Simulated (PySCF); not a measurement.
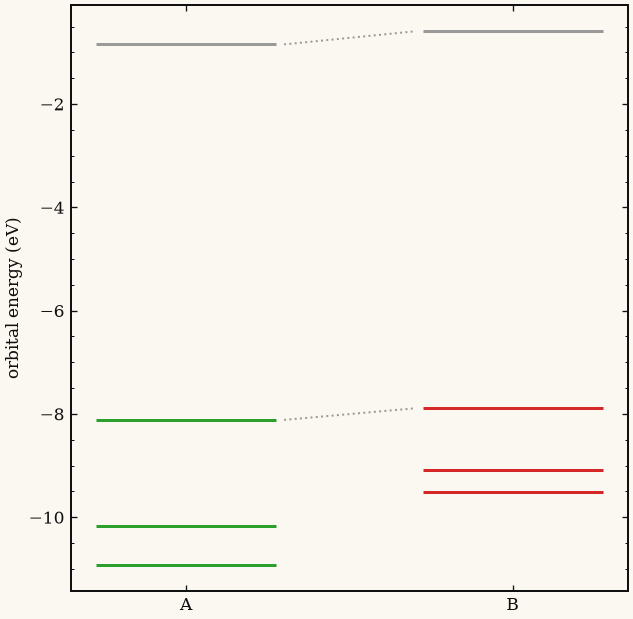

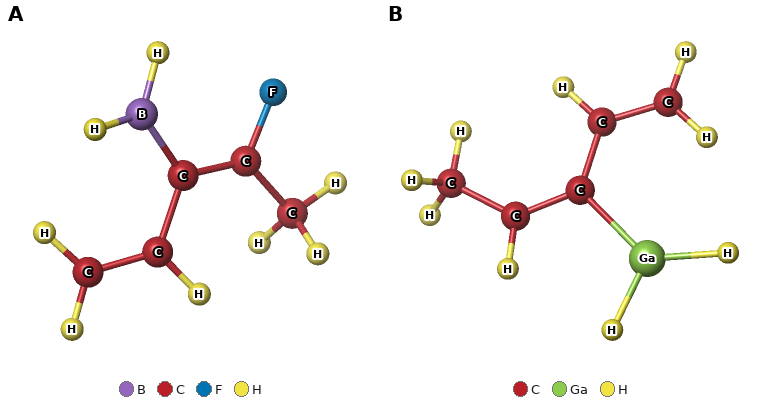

Related molecules: A is C₅H₈BF, SMILES B/C(C=C)=C(/C)F; B is C₅H₉Ga, SMILES C=C/[C]([GaH2])=C\C, singlet. Frontier orbital energies, CAM-B3LYP/def2-SVPD, PySCF, at a GFN2-xTB geometry (no frequency check); drawn are at most three filled levels and, in grey, the LUMO with any level within 0.03 eV of it; dotted lines join the HOMOs and the LUMOs.

What does the change do to the frontier levels?

Answer. From A to B the HOMO rises by 0.22 eV and the LUMO rises by 0.25 eV, so the separation goes from 7.27 to 7.30 eV.

Limits of at least one run: one conformer of a flexible molecule; the tight-binding geometry is rougher than a DFT one and adds to the error.

Cost: of two timed runs behind this (TDDFT CAM-B3LYP/def2-SVPD; inputs of 15 atoms), the shorter needed 44 s of wall time and the longer 50 s, on one thread of Arm Neoverse V1. The hosts were shared with other jobs.
